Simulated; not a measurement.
# The band structure of MoTeS

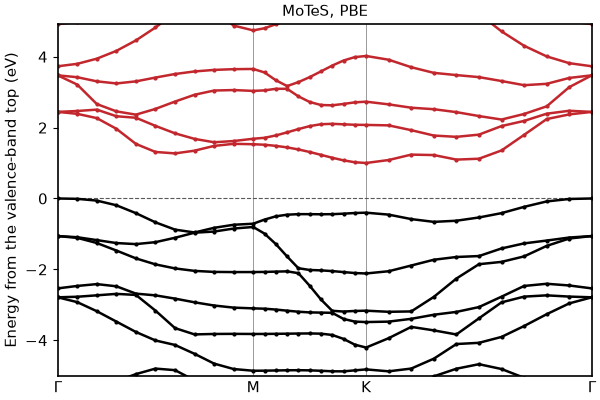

A single layer of MoTeS with a hexagonal cell, 3.4 Å from its lowest to its highest nuclei; a = 3.367 Å in the plane. The bands below were computed with PBE (a plane-wave cutoff of 420 eV and 12 × 12 × 1 k-points). Dots are the computed points. Zero is the top of the valence band.

On the lines shown, the highest filled state is at Γ, the lowest empty one at K. That makes an indirect gap of 1.00 eV. Vertical transitions start at 1.40 eV, at K. PBE as a rule gives too small a gap, so the measured one is probably larger. Spin–orbit coupling is left out.

| point | highest filled (eV) | lowest empty (eV) | difference (eV) |
| --- | --- | --- | --- |
| Γ | 0.00 | 2.44 | 2.44 |
| M | −0.71 | 1.53 | 2.24 |
| K | −0.40 | 1.00 | 1.40 |

Measured cost: 46 s on 12 threads of Arm Neoverse V2, shared host (SCF and bands, PBE, TeMoS, 3 atoms, k-mesh 12×12×1, cutoff 420 eV).
